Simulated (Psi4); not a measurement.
## Run report: BN2H5, single-point calculation

- system: BN2H5, multiplicity 3
- method: B3LYP/6-31G*, UKS (Psi4 1.11)

The geometry is that of the parent species in another charge or spin state. The geometry comes from this level: PBE0-D4/def2-TZVP.

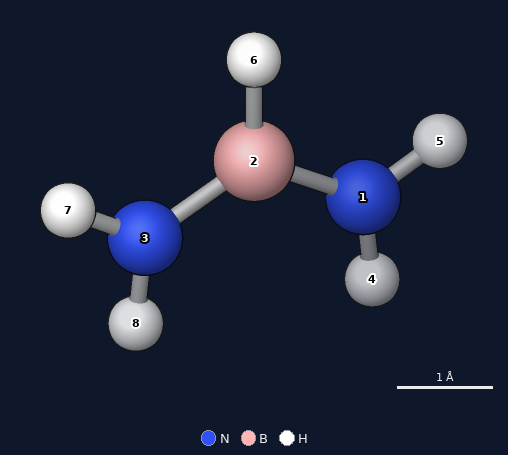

**Figure 1.** The structure as given in the input (ball-and-stick view, seen at a tilt; atoms are numbered from 1 in the order of the input). Bond lengths as drawn: B–H 1.20 Å, B–N 1.41 Å and H–N 1.00 Å.

Results in brief

```csv
quantity,value
outcome,converged
total energy,−137.192775 hartree
basis functions,55
⟨S²⟩,2.006
dipole moment,3.60 D
hardware,"1 thread of AMD EPYC (Zen 5), 16 GiB of memory available, shared host"
wall time,16 s
peak memory,0.9 GiB
```

Notes

The record of the run, not the program, notes: positive occupied level.

Input file (run.py)
```python
import psi4

psi4.set_memory('1600 MB')
psi4.set_num_threads(1)
psi4.core.set_output_file('run.log', False)

m = psi4.geometry("""
0 3
N     -0.971000     0.516500    -0.581100
B      0.194200     0.386600     0.200500
N      0.848200    -0.845200     0.401400
H     -1.426800    -0.244500    -1.053400
H     -1.423900     1.400900    -0.713700
H      0.649700     1.368600     0.718000
H      1.676700    -0.919800     0.960900
H      0.545000    -1.720300     0.011600
units angstrom
symmetry c1
""")

psi4.set_options({
    'basis': '6-31G*',
    'reference': 'uks',
    'puream': False,
    'e_convergence': 1e-09,
    'd_convergence': 1e-08,
    'scf_type': 'pk',
    'dft_radial_points': 99,
    'dft_spherical_points': 590,
    'maxiter': 200,
})

E = psi4.energy("B3LYP")
print(f'total energy {E:.8f} hartree = {E * 27.211386:.5f} eV')
```

Command:
```bash
python run.py
```

Log
```
=> Loading Basis Set <=

    Name: 6-31G*
    Role: ORBITAL
    Keyword: BASIS

         ---------------------------------------------------------
                                   SCF
                              UKS Reference
                        1 Threads,   1525 MiB Core
         ---------------------------------------------------------

  ==> Geometry <==

    Molecular point group: c1
    Full point group: C1

    Geometry (in Angstrom), charge = 0, multiplicity = 3:

       Center              X                  Y                   Z               Mass
    ------------   -----------------  -----------------  -----------------  -----------------
         N           -0.980971530905     0.527000920670    -0.572333917466    14.003074004430
         B            0.184228469095     0.397100920670     0.209266082534    11.009305360000
         N            0.838228469095    -0.834699079330     0.410166082534    14.003074004430
         H           -1.436771530905    -0.233999079330    -1.044633917466     1.007825032230
         H           -1.433871530905     1.411400920670    -0.704933917466     1.007825032230
         H            0.639728469095     1.379100920670     0.726766082534     1.007825032230
         H            1.666728469095    -0.909299079330     0.969666082534     1.007825032230
         H            0.535028469095    -1.709799079330     0.020366082534     1.007825032230

  Running in c1 symmetry.

  Rotational constants: A =      1.77914  B =      0.30367  C =      0.25940 [cm^-1]
  Rotational constants: A =  53337.33851  B =   9103.90542  C =   7776.56009 [MHz]
  Nuclear repulsion =   68.852594815844668

  Charge       = 0
  Multiplicity = 3
  Electrons    = 24
  Nalpha       = 13
  Nbeta        = 11

  ==> Algorithm <==

  SCF Algorithm Type is PK.
  DIIS enabled.
  MOM disabled.
  Fractional occupation disabled.
  Guess Type is SAD.
  Energy threshold   = 1.00e-09
  Density threshold  = 1.00e-08
  Integral threshold = 1.00e-12

  ==> Primary Basis <==

  Basis Set: 6-31G*
    Blend: 6-31G*
    Number of shells: 28
    Number of basis functions: 55
    Number of Cartesian functions: 55
    Spherical Harmonics?: false
    Max angular momentum: 2

  ==> DFT Potential <==

   => LibXC <=

    Version 7.1.2

   => Composite Functional: B3LYP <=

    B3LYP Hyb-GGA Exchange-Correlation Functional

    Deriv               =              1
    GGA                 =           TRUE
    Meta                =          FALSE

    Exchange Hybrid     =           TRUE
    MP2 Hybrid          =          FALSE

   => Exchange Functionals <=

    0.0800   Slater exchange
    0.7200         Becke 88

   => Exact (HF) Exchange <=

    0.2000               HF

   => Correlation Functionals <=

    0.1900   Vosko, Wilk & Nusair (VWN5_RPA)
    0.8100   Lee, Yang & Parr

   => LibXC Density Thresholds  <==

    XC_HYB_GGA_XC_B3LYP:  1.00E-15

   => Molecular Quadrature <=

    Radial Scheme          =       TREUTLER
    Pruning Scheme         =           NONE
    Nuclear Scheme         =       TREUTLER

    Blocking Scheme        =         OCTREE
    BS radius alpha        =              1
    Pruning alpha          =              1
    Radial Points          =             99
    Spherical Points       =            590
    Total Points           =         442574
    Total Blocks           =           3175
    Max Points             =            256
    Max Functions          =             55
    Weights Tolerance      =       1.00E-15

  ==> Integral Setup <==

  Using in-core PK algorithm.
   Calculation information:
      Number of atoms:                   8
      Number of AO shells:              28
      Number of primitives:             65
      Number of atomic orbitals:        55
      Number of basis functions:        55

      Integral cutoff                 1.00e-12
      Number of threads:                 1

  Performing in-core PK
  Using 2373140 doubles for integral storage.
  We computed 81637 shell quartets total.
  Whereas there are 82621 unique shell quartets.

  ==> DiskJK: Disk-Based J/K Matrices <==

    J tasked:                  Yes
    K tasked:                  Yes
    wK tasked:                  No
    Memory [MiB]:              496
    Schwarz Cutoff:          1E-12

  Cached 100.0% of DFT collocation blocks in 0.632 [GiB].

  Minimum eigenvalue in the overlap matrix is 8.4227707397E-03.
  Reciprocal condition number of the overlap matrix is 1.2786622342E-03.
    Using symmetric orthogonalization.

  ==> Pre-Iterations <==

  SCF Guess: Superposition of Atomic Densities via on-the-fly atomic UHF (no occupation information).

   -------------------------
    Irrep   Nso     Nmo
   -------------------------
     A         55      55
   -------------------------
    Total      55      55
   -------------------------

  ==> Iterations <==

                        Total Energy        Delta E     RMS |[F,P]|

   @UKS iter SAD:  -136.86693845866111   -1.36867e+02   0.00000e+00
   @UKS iter   1:  -136.88348057790398   -1.65421e-02   1.43001e-02 DIIS/ADIIS
   @UKS iter   2:  -136.67782320489579    2.05657e-01   1.81488e-02 DIIS/ADIIS
   @UKS iter   3:  -137.18725938651343   -5.09436e-01   1.67395e-03 DIIS/ADIIS
   @UKS iter   4:  -137.19182386092757   -4.56447e-03   8.23958e-04 DIIS/ADIIS
   @UKS iter   5:  -137.19274902266221   -9.25162e-04   1.11231e-04 DIIS/ADIIS
   @UKS iter   6:  -137.19275645782648   -7.43516e-06   1.08684e-04 DIIS/ADIIS
   @UKS iter   7:  -137.19276892331476   -1.24655e-05   6.31089e-05 DIIS
   @UKS iter   8:  -137.19277529033749   -6.36702e-06   7.15873e-06 DIIS
   @UKS iter   9:  -137.19277543077908   -1.40442e-07   1.19608e-06 DIIS
   @UKS iter  10:  -137.19277543691982   -6.14074e-09   2.66516e-07 DIIS
   @UKS iter  11:  -137.19277543787663   -9.56817e-10   1.30095e-07 DIIS
   @UKS iter  12:  -137.19277543879008   -9.13445e-10   1.26545e-07 DIIS
   @UKS iter  13:  -137.19277543958242   -7.92340e-10   1.30594e-07 DIIS
   @UKS iter  14:  -137.19277542859064    1.09918e-08   1.10405e-07 DIIS
   @UKS iter  15:  -137.19277542003084    8.55979e-09   4.84918e-08 DIIS
   @UKS iter  16:  -137.19277541956282    4.68020e-10   1.38267e-08 DIIS
   @UKS iter  17:  -137.19277541956538   -2.55795e-12   5.59363e-09 DIIS
  Energy and wave function converged.

  ==> Post-Iterations <==

   Electrons on quadrature grid:
      Nalpha   =   13.0000000346 ; deviation = 3.460e-08
      Nbeta    =   11.0000001618 ; deviation = 1.618e-07
      Ntotal   =   24.0000001964 ; deviation = 1.964e-07

   @Spin Contamination Metric:   6.438601134E-03
   @S^2 Expected:                2.000000000E+00
   @S^2 Observed:                2.006438601E+00
   @S   Expected:                1.000000000E+00
   @S   Observed:                1.000000000E+00

    Orbital Energies [Eh]
    ---------------------

    Alpha Occupied:

       1A    -14.359439     2A    -14.359426     3A     -6.646548
       4A     -0.901098     5A     -0.877006     6A     -0.540823
       7A     -0.524790     8A     -0.514399     9A     -0.439096
      10A     -0.356368    11A     -0.306564    12A     -0.281808
      13A      0.019282

    Alpha Virtual:

      14A      0.062081    15A      0.093208    16A      0.120470
      17A      0.154336    18A      0.249208    19A      0.296282
      20A      0.300964    21A      0.475808    22A      0.522747
      23A      0.580382    24A      0.613157    25A      0.688902
      26A      0.694202    27A      0.735302    28A      0.739242
      29A      0.854672    30A      0.871395    31A      0.878630
      32A      0.931500    33A      0.958264    34A      1.141302
      35A      1.176304    36A      1.215584    37A      1.228627
      38A      1.263225    39A      1.281910    40A      1.624021
      41A      1.631244    42A      1.666104    43A      1.853352
      44A      1.996989    45A      2.066623    46A      2.167028
      47A      2.224728    48A      2.270437    49A      2.454098
      50A      2.532132    51A      2.606544    52A      2.826220
      53A      3.567924    54A      3.780161    55A      3.844558

    Beta Occupied:

       1A    -14.346410     2A    -14.346396     3A     -6.639757
       4A     -0.867959     5A     -0.842305     6A     -0.530782
       7A     -0.507928     8A     -0.504895     9A     -0.426362
      10A     -0.271973    11A     -0.259311

    Beta Virtual:

      12A     -0.158165    13A      0.069984    14A      0.101115
      15A      0.123493    16A      0.155406    17A      0.157955
      18A      0.281870    19A      0.304944    20A      0.306627
      21A      0.524140    22A      0.537245    23A      0.598444
      24A      0.625255    25A      0.702678    26A      0.746591
      27A      0.747777    28A      0.795557    29A      0.863364
      30A      0.877917    31A      0.889178    32A      0.943078
      33A      0.970081    34A      1.151599    35A      1.188788
      36A      1.229022    37A      1.272722    38A      1.297552
      39A      1.307080    40A      1.674618    41A      1.676742
      42A      1.711375    43A      1.861209    44A      2.003820
      45A      2.114455    46A      2.203845    47A      2.253116
      48A      2.320964    49A      2.468621    50A      2.557037
      51A      2.618038    52A      2.835728    53A      3.588669
      54A      3.807513    55A      3.871110

    Final Occupation by Irrep:
              A
    DOCC [    11 ]
    SOCC [     2 ]
    NA   [    13 ]
    NB   [    11 ]

  @UKS Final Energy:  -137.19277541956538

   => Energetics <=

    Nuclear Repulsion Energy =             68.8525948158446681
    One-Electron Energy =                -320.9348184590420487
    Two-Electron Energy =                 130.9183013453256308
    DFT Exchange-Correlation Energy =     -16.0288531216936221
    Empirical Dispersion Energy =           0.0000000000000000
    VV10 Nonlocal Energy =                  0.0000000000000000
    Total Energy =                       -137.1927754195653790

  UHF NO Occupations:
  HONO-2 :   11  A 1.9989038
  HONO-1 :   12  A 1.0000000
  HONO-0 :   13  A 1.0000000
  LUNO+0 :   14  A 0.0010962
  LUNO+1 :   15  A 0.0010446
  LUNO+2 :   16  A 0.0003749
  LUNO+3 :   17  A 0.0003624

Computation Completed

Properties will be evaluated at   0.000000,   0.000000,   0.000000 [a0]

Properties computed using the SCF density matrix

 Multipole Moments:

 ------------------------------------------------------------------------------------
     Multipole            Electronic (a.u.)      Nuclear  (a.u.)        Total (a.u.)
 ------------------------------------------------------------------------------------

 L = 1.  Multiply by 2.5417464519 to convert [e a0] to [Debye]
 Dipole X            :         -0.3352982           -0.2026103           -0.5379084
 Dipole Y            :         -0.7235541           -0.4364850           -1.1600391
 Dipole Z            :         -0.3820047           -0.2298172           -0.6118219
 Magnitude           :                                                    1.4175197

 ------------------------------------------------------------------------------------

	total time  =         15 seconds =       0.25 minutes
```
